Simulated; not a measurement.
## Molecular dynamics of ZrNH$_{2}$ClF$_{2}$ (part 1 of 3)

The run: molecular dynamics of ZrNH$_{2}$ClF$_{2}$. Method and program: RKS BLYP/def2-SVP.

It belongs to a series of runs on one base structure; here: dynamics from the start.

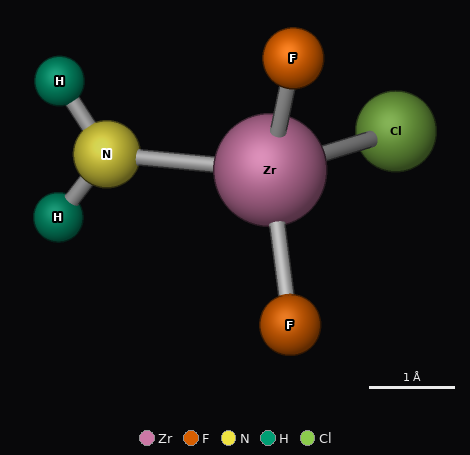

Fig. 1: The starting structure (ball-and-stick view, seen at a tilt). Sticks mark near contacts. Bond lengths as drawn: Cl–Zr 2.39 Å, F–Zr 1.92 Å, H–N 1.03 Å and N–Zr 2.03 Å.

### Input
```yaml
crystal:
  periodic: [false, false, false]
  atoms:
    - { symbol: Zr, position_ang: [-0.015159, 0.018115, 0.006649] }
    - { symbol: F, position_ang: [-0.315895, -0.059375, 1.903747] }
    - { symbol: F, position_ang: [1.824096, 0.157961, -0.534122] }
    - { symbol: "N", position_ang: [-0.95807, 1.685514, -0.673873] }
    - { symbol: H, position_ang: [-1.803261, 2.10943, -0.267682] }
    - { symbol: H, position_ang: [-0.694262, 2.230785, -1.505796] }
    - { symbol: Cl, position_ang: [-0.979549, -1.92303, -1.008422] }
basis:
  gaussian: { orbitals: def2-SVP }
hamiltonian:
  xc: blyp
md:
  timestep: 0.5
  n_steps: 100
  ensemble: nve
  temperature: 400.0
  initial_velocities: maxwell_boltzmann
  seed: 404564
```

Machine: 2 threads of Arm Neoverse V2, 24 GiB of memory available, shared host.

Command:
```bash
dft run input.yaml --threads 2 --pin off --max-ram 3072MiB --backend cpu --events-out ev --progress --plain --runs-dir out
```

### What the program printed
```
Engine: dft, aarch64-unknown-linux-gnu
Functional definition: BLYP
  parameter beta = 0.0042
  parameter a = 0.04918
  parameter b = 0.132
  parameter c = 0.2533
  parameter d = 0.349
  exchange = b88_x(beta = beta)
  correlation = lyp_c(a = a, b = b, c = c, d = d)
1057 factors; their error is unknown
mean field evaluation 1: about -20742.7021 eV, gradient 8.6e1 eV
mean field evaluation 2: about -20606.6472 eV, gradient 2.6e2 eV
mean field evaluation 4: about -20754.9762 eV, gradient 2.8e1 eV
mean field evaluation 8: about -20756.5259 eV, gradient 2.5e-1 eV
mean field evaluation 16: about -20756.4790 eV, gradient 1.1e-3 eV
mean field -20756.47897012 eV, -762.7865329051 hartree, gradient 7.2e-5 eV, S^2 0.000000; 0 other end points of the search recorded, 0 dependent functions left out
the calculation of the forces begins
reference -20756.47938752 eV, -762.7865482442 hartree; 28, 28 occupied and 73, 73 virtual orbitals, 1057 factors
md step     0: t =     0.00 fs  T =   400.0 K  F+E_penalty+E_count = -20756.47897012 eV  E_kin = 0.258520 eV  conserved = -20756.22045012 eV  (29 SCF iters)
these checks for a lower state are left out or cut short: starts, cluster_reference, orbital_swaps, neighbouring_geometries, increment
1057 factors; their error is unknown
mean field -20756.47814789 eV, -762.7865026888 hartree, gradient 2.3e-5 eV, S^2 0.000000; 0 other end points of the search recorded, 0 dependent functions left out
the calculation of the forces begins
reference -20756.47856526 eV, -762.7865180269 hartree; 28, 28 occupied and 73, 73 virtual orbitals, 1057 factors
md step     1: t =     0.50 fs  T =   398.7 K  F+E_penalty+E_count = -20756.47814789 eV  E_kin = 0.257707 eV  conserved = -20756.22044044 eV  (30 SCF iters)
[... from here on the SCF iterations and repeated set-up lines of each step are left out, up to the last step ...]
md step     2: t =     1.00 fs  T =   395.1 K  F+E_penalty+E_count = -20756.47578060 eV  E_kin = 0.255363 eV  conserved = -20756.22041798 eV  (31 SCF iters)
md step     3: t =     1.50 fs  T =   389.6 K  F+E_penalty+E_count = -20756.47222160 eV  E_kin = 0.251830 eV  conserved = -20756.22039175 eV  (30 SCF iters)
md step     4: t =     2.00 fs  T =   383.0 K  F+E_penalty+E_count = -20756.46789131 eV  E_kin = 0.247521 eV  conserved = -20756.22037077 eV  (31 SCF iters)
md step     5: t =     2.50 fs  T =   375.6 K  F+E_penalty+E_count = -20756.46313600 eV  E_kin = 0.242776 eV  conserved = -20756.22036039 eV  (31 SCF iters)
md step     6: t =     3.00 fs  T =   367.9 K  F+E_penalty+E_count = -20756.45814030 eV  E_kin = 0.237779 eV  conserved = -20756.22036085 eV  (31 SCF iters)
md step     7: t =     3.50 fs  T =   359.8 K  F+E_penalty+E_count = -20756.45291881 eV  E_kin = 0.232551 eV  conserved = -20756.22036795 eV  (30 SCF iters)
md step     8: t =     4.00 fs  T =   351.2 K  F+E_penalty+E_count = -20756.44737811 eV  E_kin = 0.227003 eV  conserved = -20756.22037508 eV  (30 SCF iters)
md step     9: t =     4.50 fs  T =   342.0 K  F+E_penalty+E_count = -20756.44141756 eV  E_kin = 0.221042 eV  conserved = -20756.22037587 eV  (30 SCF iters)
md step    10: t =     5.00 fs  T =   332.1 K  F+E_penalty+E_count = -20756.43502737 eV  E_kin = 0.214661 eV  conserved = -20756.22036676 eV  (31 SCF iters)
md step    11: t =     5.50 fs  T =   321.8 K  F+E_penalty+E_count = -20756.42834444 eV  E_kin = 0.207996 eV  conserved = -20756.22034844 eV  (31 SCF iters)
md step    12: t =     6.00 fs  T =   311.5 K  F+E_penalty+E_count = -20756.42164039 eV  E_kin = 0.201314 eV  conserved = -20756.22032655 eV  (31 SCF iters)
md step    13: t =     6.50 fs  T =   301.6 K  F+E_penalty+E_count = -20756.41523653 eV  E_kin = 0.194927 eV  conserved = -20756.22030966 eV  (31 SCF iters)
md step    14: t =     7.00 fs  T =   292.5 K  F+E_penalty+E_count = -20756.40937444 eV  E_kin = 0.189069 eV  conserved = -20756.22030576 eV  (31 SCF iters)
md step    15: t =     7.50 fs  T =   284.4 K  F+E_penalty+E_count = -20756.40409809 eV  E_kin = 0.183780 eV  conserved = -20756.22031800 eV  (31 SCF iters)
md step    16: t =     8.00 fs  T =   276.8 K  F+E_penalty+E_count = -20756.39921012 eV  E_kin = 0.178868 eV  conserved = -20756.22034240 eV  (31 SCF iters)
md step    17: t =     8.50 fs  T =   269.2 K  F+E_penalty+E_count = -20756.39433615 eV  E_kin = 0.173967 eV  conserved = -20756.22036911 eV  (30 SCF iters)
md step    18: t =     9.00 fs  T =   261.0 K  F+E_penalty+E_count = -20756.38907609 eV  E_kin = 0.168689 eV  conserved = -20756.22038702 eV  (30 SCF iters)
md step    19: t =     9.50 fs  T =   251.9 K  F+E_penalty+E_count = -20756.38317268 eV  E_kin = 0.162783 eV  conserved = -20756.22038922 eV  (30 SCF iters)
md step    20: t =    10.00 fs  T =   241.7 K  F+E_penalty+E_count = -20756.37661528 eV  E_kin = 0.156239 eV  conserved = -20756.22037607 eV  (30 SCF iters)
md step    21: t =    10.50 fs  T =   231.0 K  F+E_penalty+E_count = -20756.36963143 eV  E_kin = 0.149277 eV  conserved = -20756.22035463 eV  (30 SCF iters)
md step    22: t =    11.00 fs  T =   220.1 K  F+E_penalty+E_count = -20756.36257559 eV  E_kin = 0.142241 eV  conserved = -20756.22033505 eV  (30 SCF iters)
md step    23: t =    11.50 fs  T =   209.6 K  F+E_penalty+E_count = -20756.35577201 eV  E_kin = 0.135447 eV  conserved = -20756.22032512 eV  (31 SCF iters)
md step    24: t =    12.00 fs  T =   199.7 K  F+E_penalty+E_count = -20756.34938657 eV  E_kin = 0.129058 eV  conserved = -20756.22032818 eV  (31 SCF iters)
md step    25: t =    12.50 fs  T =   190.4 K  F+E_penalty+E_count = -20756.34337517 eV  E_kin = 0.123034 eV  conserved = -20756.22034165 eV  (30 SCF iters)
md step    26: t =    13.00 fs  T =   181.3 K  F+E_penalty+E_count = -20756.33752364 eV  E_kin = 0.117165 eV  conserved = -20756.22035881 eV  (30 SCF iters)
md step    27: t =    13.50 fs  T =   172.0 K  F+E_penalty+E_count = -20756.33155419 eV  E_kin = 0.111183 eV  conserved = -20756.22037147 eV  (30 SCF iters)
md step    28: t =    14.00 fs  T =   162.3 K  F+E_penalty+E_count = -20756.32525636 eV  E_kin = 0.104884 eV  conserved = -20756.22037278 eV  (30 SCF iters)
md step    29: t =    14.50 fs  T =   152.0 K  F+E_penalty+E_count = -20756.31859823 eV  E_kin = 0.098239 eV  conserved = -20756.22035929 eV  (30 SCF iters)
md step    30: t =    15.00 fs  T =   141.5 K  F+E_penalty+E_count = -20756.31178208 eV  E_kin = 0.091450 eV  conserved = -20756.22033242 eV  (31 SCF iters)
md step    31: t =    15.50 fs  T =   131.4 K  F+E_penalty+E_count = -20756.30522265 eV  E_kin = 0.084924 eV  conserved = -20756.22029855 eV  (30 SCF iters)
md step    32: t =    16.00 fs  T =   122.5 K  F+E_penalty+E_count = -20756.29944610 eV  E_kin = 0.079179 eV  conserved = -20756.22026751 eV  (32 SCF iters)
md step    33: t =    16.50 fs  T =   115.6 K  F+E_penalty+E_count = -20756.29493515 eV  E_kin = 0.074686 eV  conserved = -20756.22024927 eV  (31 SCF iters)
md step    34: t =    17.00 fs  T =   111.0 K  F+E_penalty+E_count = -20756.29197324 eV  E_kin = 0.071723 eV  conserved = -20756.22024983 eV  (25 SCF iters)
md step    35: t =    17.50 fs  T =   108.7 K  F+E_penalty+E_count = -20756.29055159 eV  E_kin = 0.070283 eV  conserved = -20756.22026824 eV  (25 SCF iters)
md step    36: t =    18.00 fs  T =   108.4 K  F+E_penalty+E_count = -20756.29038424 eV  E_kin = 0.070088 eV  conserved = -20756.22029661 eV  (31 SCF iters)
md step    37: t =    18.50 fs  T =   109.4 K  F+E_penalty+E_count = -20756.29102974 eV  E_kin = 0.070706 eV  conserved = -20756.22032360 eV  (30 SCF iters)
md step    38: t =    19.00 fs  T =   111.0 K  F+E_penalty+E_count = -20756.29206704 eV  E_kin = 0.071728 eV  conserved = -20756.22033948 eV  (30 SCF iters)
md step    39: t =    19.50 fs  T =   112.8 K  F+E_penalty+E_count = -20756.29324735 eV  E_kin = 0.072907 eV  conserved = -20756.22034023 eV  (30 SCF iters)
md step    40: t =    20.00 fs  T =   114.9 K  F+E_penalty+E_count = -20756.29455690 eV  E_kin = 0.074228 eV  conserved = -20756.22032900 eV  (31 SCF iters)
md step    41: t =    20.50 fs  T =   117.4 K  F+E_penalty+E_count = -20756.29616912 eV  E_kin = 0.075855 eV  conserved = -20756.22031416 eV  (31 SCF iters)
md step    42: t =    21.00 fs  T =   120.7 K  F+E_penalty+E_count = -20756.29831508 eV  E_kin = 0.078010 eV  conserved = -20756.22030526 eV  (31 SCF iters)
md step    43: t =    21.50 fs  T =   125.1 K  F+E_penalty+E_count = -20756.30113440 eV  E_kin = 0.080826 eV  conserved = -20756.22030883 eV  (32 SCF iters)
md step    44: t =    22.00 fs  T =   130.4 K  F+E_penalty+E_count = -20756.30457201 eV  E_kin = 0.084246 eV  conserved = -20756.22032580 eV  (30 SCF iters)
md step    45: t =    22.50 fs  T =   136.2 K  F+E_penalty+E_count = -20756.30836193 eV  E_kin = 0.088011 eV  conserved = -20756.22035132 eV  (31 SCF iters)
md step    46: t =    23.00 fs  T =   141.9 K  F+E_penalty+E_count = -20756.31210213 eV  E_kin = 0.091725 eV  conserved = -20756.22037672 eV  (31 SCF iters)
md step    47: t =    23.50 fs  T =   147.0 K  F+E_penalty+E_count = -20756.31538887 eV  E_kin = 0.094996 eV  conserved = -20756.22039263 eV  (31 SCF iters)
md step    48: t =    24.00 fs  T =   151.0 K  F+E_penalty+E_count = -20756.31796144 eV  E_kin = 0.097568 eV  conserved = -20756.22039314 eV  (31 SCF iters)
md step    49: t =    24.50 fs  T =   153.8 K  F+E_penalty+E_count = -20756.31980063 eV  E_kin = 0.099424 eV  conserved = -20756.22037692 eV  (31 SCF iters)
md step    50: t =    25.00 fs  T =   156.0 K  F+E_penalty+E_count = -20756.32114658 eV  E_kin = 0.100798 eV  conserved = -20756.22034907 eV  (32 SCF iters)
md step    51: t =    25.50 fs  T =   158.0 K  F+E_penalty+E_count = -20756.32242001 eV  E_kin = 0.102101 eV  conserved = -20756.22031934 eV  (31 SCF iters)
md step    52: t =    26.00 fs  T =   160.6 K  F+E_penalty+E_count = -20756.32407180 eV  E_kin = 0.103773 eV  conserved = -20756.22029854 eV  (31 SCF iters)
md step    53: t =    26.50 fs  T =   164.2 K  F+E_penalty+E_count = -20756.32641753 eV  E_kin = 0.106124 eV  conserved = -20756.22029382 eV  (31 SCF iters)
md step    54: t =    27.00 fs  T =   169.0 K  F+E_penalty+E_count = -20756.32952836 eV  E_kin = 0.109223 eV  conserved = -20756.22030525 eV  (31 SCF iters)
md step    55: t =    27.50 fs  T =   174.7 K  F+E_penalty+E_count = -20756.33323047 eV  E_kin = 0.112905 eV  conserved = -20756.22032558 eV  (31 SCF iters)
md step    56: t =    28.00 fs  T =   180.8 K  F+E_penalty+E_count = -20756.33721561 eV  E_kin = 0.116872 eV  conserved = -20756.22034369 eV  (30 SCF iters)
md step    57: t =    28.50 fs  T =   187.0 K  F+E_penalty+E_count = -20756.34121016 eV  E_kin = 0.120860 eV  conserved = -20756.22035014 eV  (30 SCF iters)
md step    58: t =    29.00 fs  T =   193.1 K  F+E_penalty+E_count = -20756.34511872 eV  E_kin = 0.124777 eV  conserved = -20756.22034179 eV  (31 SCF iters)
md step    59: t =    29.50 fs  T =   199.2 K  F+E_penalty+E_count = -20756.34907117 eV  E_kin = 0.128748 eV  conserved = -20756.22032341 eV  (29 SCF iters)
md step    60: t =    30.00 fs  T =   205.9 K  F+E_penalty+E_count = -20756.35334929 eV  E_kin = 0.133044 eV  conserved = -20756.22030545 eV  (31 SCF iters)
md step    61: t =    30.50 fs  T =   213.4 K  F+E_penalty+E_count = -20756.35822795 eV  E_kin = 0.137929 eV  conserved = -20756.22029899 eV  (31 SCF iters)
md step    62: t =    31.00 fs  T =   222.0 K  F+E_penalty+E_count = -20756.36380697 eV  E_kin = 0.143496 eV  conserved = -20756.22031054 eV  (31 SCF iters)
md step    63: t =    31.50 fs  T =   231.4 K  F+E_penalty+E_count = -20756.36991337 eV  E_kin = 0.149574 eV  conserved = -20756.22033893 eV  (31 SCF iters)
md step    64: t =    32.00 fs  T =   241.0 K  F+E_penalty+E_count = -20756.37611998 eV  E_kin = 0.155744 eV  conserved = -20756.22037589 eV  (31 SCF iters)
md step    65: t =    32.50 fs  T =   249.8 K  F+E_penalty+E_count = -20756.38187307 eV  E_kin = 0.161463 eV  conserved = -20756.22040968 eV  (31 SCF iters)
md step    66: t =    33.00 fs  T =   257.2 K  F+E_penalty+E_count = -20756.38667486 eV  E_kin = 0.166245 eV  conserved = -20756.22042946 eV  (30 SCF iters)
md step    67: t =    33.50 fs  T =   262.8 K  F+E_penalty+E_count = -20756.39024909 eV  E_kin = 0.169820 eV  conserved = -20756.22042955 eV  (31 SCF iters)
md step    68: t =    34.00 fs  T =   266.5 K  F+E_penalty+E_count = -20756.39262606 eV  E_kin = 0.172215 eV  conserved = -20756.22041137 eV  (31 SCF iters)
md step    69: t =    34.50 fs  T =   268.8 K  F+E_penalty+E_count = -20756.39411653 eV  E_kin = 0.173734 eV  conserved = -20756.22038295 eV  (31 SCF iters)
md step    70: t =    35.00 fs  T =   270.5 K  F+E_penalty+E_count = -20756.39518334 eV  E_kin = 0.174827 eV  conserved = -20756.22035594 eV  (30 SCF iters)
md step    71: t =    35.50 fs  T =   272.2 K  F+E_penalty+E_count = -20756.39625701 eV  E_kin = 0.175916 eV  conserved = -20756.22034126 eV  (30 SCF iters)
md step    72: t =    36.00 fs  T =   274.2 K  F+E_penalty+E_count = -20756.39756525 eV  E_kin = 0.177221 eV  conserved = -20756.22034464 eV  (30 SCF iters)
md step    73: t =    36.50 fs  T =   276.5 K  F+E_penalty+E_count = -20756.39904467 eV  E_kin = 0.178681 eV  conserved = -20756.22036410 eV  (29 SCF iters)
md step    74: t =    37.00 fs  T =   278.5 K  F+E_penalty+E_count = -20756.40037285 eV  E_kin = 0.179982 eV  conserved = -20756.22039071 eV  (30 SCF iters)
md step    75: t =    37.50 fs  T =   279.6 K  F+E_penalty+E_count = -20756.40110936 eV  E_kin = 0.180697 eV  conserved = -20756.22041234 eV  (31 SCF iters)
md step    76: t =    38.00 fs  T =   279.2 K  F+E_penalty+E_count = -20756.40088773 eV  E_kin = 0.180469 eV  conserved = -20756.22041863 eV  (31 SCF iters)
md step    77: t =    38.50 fs  T =   277.2 K  F+E_penalty+E_count = -20756.39957988 eV  E_kin = 0.179175 eV  conserved = -20756.22040537 eV  (31 SCF iters)
md step    78: t =    39.00 fs  T =   273.8 K  F+E_penalty+E_count = -20756.39736530 eV  E_kin = 0.176989 eV  conserved = -20756.22037619 eV  (31 SCF iters)
md step    79: t =    39.50 fs  T =   269.7 K  F+E_penalty+E_count = -20756.39467759 eV  E_kin = 0.174336 eV  conserved = -20756.22034118 eV  (31 SCF iters)
md step    80: t =    40.00 fs  T =   265.7 K  F+E_penalty+E_count = -20756.39205016 eV  E_kin = 0.171737 eV  conserved = -20756.22031273 eV  (31 SCF iters)
md step    81: t =    40.50 fs  T =   262.5 K  F+E_penalty+E_count = -20756.38992364 eV  E_kin = 0.169623 eV  conserved = -20756.22030060 eV  (31 SCF iters)
md step    82: t =    41.00 fs  T =   260.2 K  F+E_penalty+E_count = -20756.38849261 eV  E_kin = 0.168185 eV  conserved = -20756.22030806 eV  (31 SCF iters)
md step    83: t =    41.50 fs  T =   258.9 K  F+E_penalty+E_count = -20756.38765079 eV  E_kin = 0.167320 eV  conserved = -20756.22033103 eV  (31 SCF iters)
md step    84: t =    42.00 fs  T =   257.9 K  F+E_penalty+E_count = -20756.38705002 eV  E_kin = 0.166690 eV  conserved = -20756.22036025 eV  (30 SCF iters)
md step    85: t =    42.50 fs  T =   256.6 K  F+E_penalty+E_count = -20756.38624068 eV  E_kin = 0.165856 eV  conserved = -20756.22038515 eV  (30 SCF iters)
md step    86: t =    43.00 fs  T =   254.4 K  F+E_penalty+E_count = -20756.38483295 eV  E_kin = 0.164435 eV  conserved = -20756.22039814 eV  (31 SCF iters)
md step    87: t =    43.50 fs  T =   251.0 K  F+E_penalty+E_count = -20756.38261569 eV  E_kin = 0.162219 eV  conserved = -20756.22039696 eV  (30 SCF iters)
md step    88: t =    44.00 fs  T =   246.3 K  F+E_penalty+E_count = -20756.37959413 eV  E_kin = 0.159209 eV  conserved = -20756.22038519 eV  (31 SCF iters)
md step    89: t =    44.50 fs  T =   240.7 K  F+E_penalty+E_count = -20756.37593872 eV  E_kin = 0.155569 eV  conserved = -20756.22036986 eV  (31 SCF iters)
md step    90: t =    45.00 fs  T =   234.4 K  F+E_penalty+E_count = -20756.37187307 eV  E_kin = 0.151514 eV  conserved = -20756.22035955 eV  (31 SCF iters)
md step    91: t =    45.50 fs  T =   227.7 K  F+E_penalty+E_count = -20756.36754546 eV  E_kin = 0.147185 eV  conserved = -20756.22036005 eV  (31 SCF iters)
md step    92: t =    46.00 fs  T =   220.6 K  F+E_penalty+E_count = -20756.36294189 eV  E_kin = 0.142570 eV  conserved = -20756.22037184 eV  (31 SCF iters)
md step    93: t =    46.50 fs  T =   212.7 K  F+E_penalty+E_count = -20756.35788095 eV  E_kin = 0.137492 eV  conserved = -20756.22038938 eV  (31 SCF iters)
md step    94: t =    47.00 fs  T =   203.8 K  F+E_penalty+E_count = -20756.35209984 eV  E_kin = 0.131697 eV  conserved = -20756.22040330 eV  (31 SCF iters)
md step    95: t =    47.50 fs  T =   193.4 K  F+E_penalty+E_count = -20756.34539857 eV  E_kin = 0.124994 eV  conserved = -20756.22040430 eV  (31 SCF iters)
md step    96: t =    48.00 fs  T =   181.6 K  F+E_penalty+E_count = -20756.33778018 eV  E_kin = 0.117392 eV  conserved = -20756.22038782 eV  (30 SCF iters)
md step    97: t =    48.50 fs  T =   168.9 K  F+E_penalty+E_count = -20756.32951844 eV  E_kin = 0.109162 eV  conserved = -20756.22035649 eV  (31 SCF iters)
md step    98: t =    49.00 fs  T =   156.0 K  F+E_penalty+E_count = -20756.32111393 eV  E_kin = 0.100794 eV  conserved = -20756.22031976 eV  (31 SCF iters)
md step    99: t =    49.50 fs  T =   143.7 K  F+E_penalty+E_count = -20756.31314781 eV  E_kin = 0.092858 eV  conserved = -20756.22028973 eV  (32 SCF iters)
these checks for a lower state are left out or cut short: starts, cluster_reference, orbital_swaps, neighbouring_geometries, increment
1057 factors; their error is unknown
mean field -20756.30609459 eV, -762.7801798467 hartree, gradient 2.5e-5 eV, S^2 0.000000; 0 other end points of the search recorded, 0 dependent functions left out
the calculation of the forces begins
reference -20756.30650999 eV, -762.7801951122 hartree; 28, 28 occupied and 73, 73 virtual orbitals, 1057 factors
1057 factors; their error is unknown
mean field evaluation 832: about -20756.3550 eV, gradient 3.4e-1 eV
mean field -20756.30609459 eV, -762.7801798467 hartree, gradient 2.5e-5 eV, S^2 0.000000; 1 other end points of the search recorded, 0 dependent functions left out
the calculation of the forces begins
reference -20756.30650999 eV, -762.7801951122 hartree; 28, 28 occupied and 73, 73 virtual orbitals, 1057 factors
md step   100: t =    50.00 fs  T =   132.8 K  F+E_penalty+E_count = -20756.30609459 eV  E_kin = 0.085819 eV  conserved = -20756.22027587 eV  (32 SCF iters)
```

The BLYP/def2-SVP dynamics run behind this (7 atoms in its input) took 3.4 min of wall time on 2 threads of Arm Neoverse V2. The machine was shared with other jobs. The program was a development build.
